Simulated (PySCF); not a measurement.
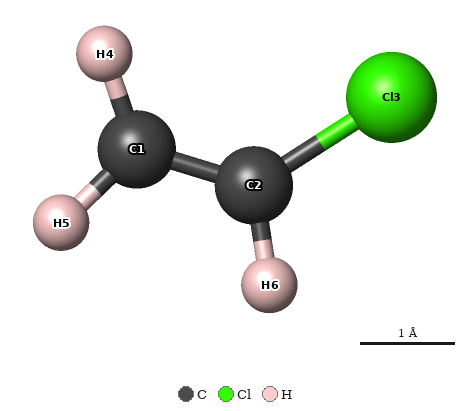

The structure as given in the input (ball-and-stick view, seen on its broad side; atoms are numbered from 1 in the order of the input).

**NMR shielding calculation of C₂H₃Cl**

System: C₂H₃Cl, SMILES C=CCl.
Method: GIAO KT2/pcSseg-1 NMR shielding, non-relativistic, gas phase (PySCF 2.14.0).

The geometry comes from this level: GFN2-xTB, MD frame at 1500 fs, 500 K. Figures and captions count atoms from 1; the log counts them from 0 in places.

Input:
```
{"job": {"kind": "nmr", "xc": "KT2", "basis": "pcSseg-1", "pop": false}, "charge": 0, "multiplicity": 1}
C     -1.630659     2.263840     0.258588
C     -1.126173     1.269855    -0.423641
Cl    -1.316407     0.849355    -2.105361
H     -2.082775     3.150787    -0.171551
H     -1.289433     2.403522     1.333519
H     -0.550535     0.557453     0.138886
```

The first line tells a small driver script what to run in PySCF; the rest is the geometry in Å.

Hardware: 1 CPU thread, shared host.

Launched with:
```bash
OMP_NUM_THREADS=1 python <driver script> task.json out
```

The program's output:
```
coarse grid: 5656 points
cycle   1  E = -542.8874973355  dE =  1.986e-01  |g| = 3.312e-01  |ddm| = 2.186e+00
cycle   2  E = -542.8630838081  dE =  2.441e-02  |g| = 4.326e-01  |ddm| = 6.242e-01
cycle   3  E = -542.9077036629  dE = -4.462e-02  |g| = 1.475e-01  |ddm| = 4.409e-01
cycle   4  E = -542.9141460860  dE = -6.442e-03  |g| = 1.710e-02  |ddm| = 1.489e-01
cycle   5  E = -542.9142022529  dE = -5.617e-05  |g| = 9.441e-03  |ddm| = 2.336e-02
cycle   6  E = -542.9142252159  dE = -2.296e-05  |g| = 1.807e-03  |ddm| = 1.188e-02
cycle   7  E = -542.9142261057  dE = -8.898e-07  |g| = 2.703e-04  |ddm| = 2.302e-03
final grid: 50280 points
cycle   8  E = -542.9236716732  dE = -4.878e-05  |g| = 1.944e-02  |ddm| = 2.785e-02
cycle   9  E = -542.9235398799  dE =  1.318e-04  |g| = 2.760e-02  |ddm| = 4.165e-02
cycle  10  E = -542.9237317216  dE = -1.918e-04  |g| = 4.017e-03  |ddm| = 3.268e-02
cycle  11  E = -542.9237365911  dE = -4.869e-06  |g| = 6.954e-04  |ddm| = 5.536e-03
cycle  12  E = -542.9237366976  dE = -1.065e-07  |g| = 3.262e-04  |ddm| = 7.624e-04
cycle  13  E = -542.9237367265  dE = -2.895e-08  |g| = 2.119e-05  |ddm| = 2.904e-04
cycle  14  E = -542.9237367267  dE = -1.343e-10  |g| = 7.690e-06  |ddm| = 4.016e-05
```

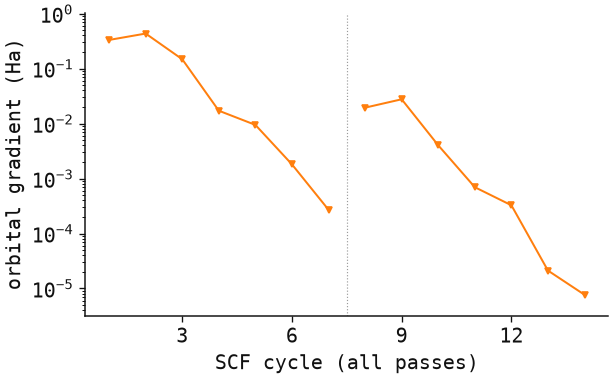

Convergence of the self-consistent field: orbital gradient against the SCF cycle. The dotted line marks the change from a coarse to the final integration grid. The first 7 cycles use a coarse grid, the final grid takes over at cycle 8, and the field converges after 14 cycles in all.

```
converged SCF energy = -542.9237367267

GIAO shielding tensors (ppm)
atom      isotropic    diamagn.    paramagn.     s11        s22        s33       span
  0 C       70.854     252.475    -181.622    -27.769     89.855    150.474    178.244
  1 C       52.589     257.956    -205.367    -40.354     77.089    121.033    161.387
  2 Cl     701.214    1147.637    -446.423    460.846    687.931    954.866    494.020
  3 H       26.198      27.693      -1.495     23.512     25.085     29.997      6.485
  4 H       25.336      29.208      -3.872     23.138     24.070     28.800      5.662
  5 H       25.570      33.952      -8.382     20.842     27.359     28.508      7.666
```

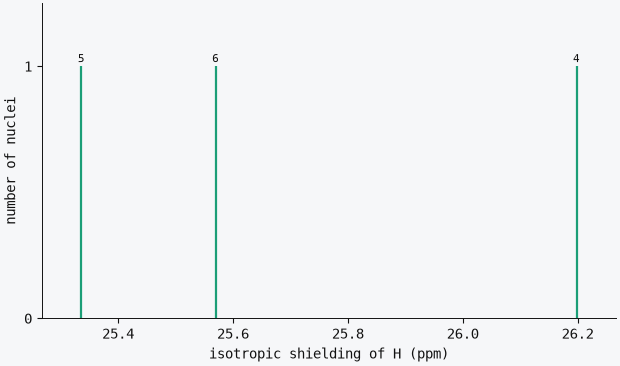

Isotropic shieldings of the hydrogen nuclei in this fixed geometry, labelled by atom number; shielding grows to the right, so chemical shift grows to the left. The least shielded is H5 (25.3 ppm), the most shielded H4 (26.2 ppm).

Key numbers:

| quantity | value |
| --- | --- |
| outcome | converged |
| total energy | −542.923737 hartree |
| HOMO | −6.60 eV |
| LUMO | −1.18 eV |
| dipole moment | 1.41 D |
| isotropic shielding, C | 52.6 to 70.9 ppm |
| isotropic shielding, Cl | 701.2 ppm |
| isotropic shielding, H | 25.3 to 26.2 ppm |
| wall time | 3.1 s |
| peak memory | 0.35 GiB |

Hardware used: one thread of AMD EPYC 7B13. The machine was shared with other jobs.
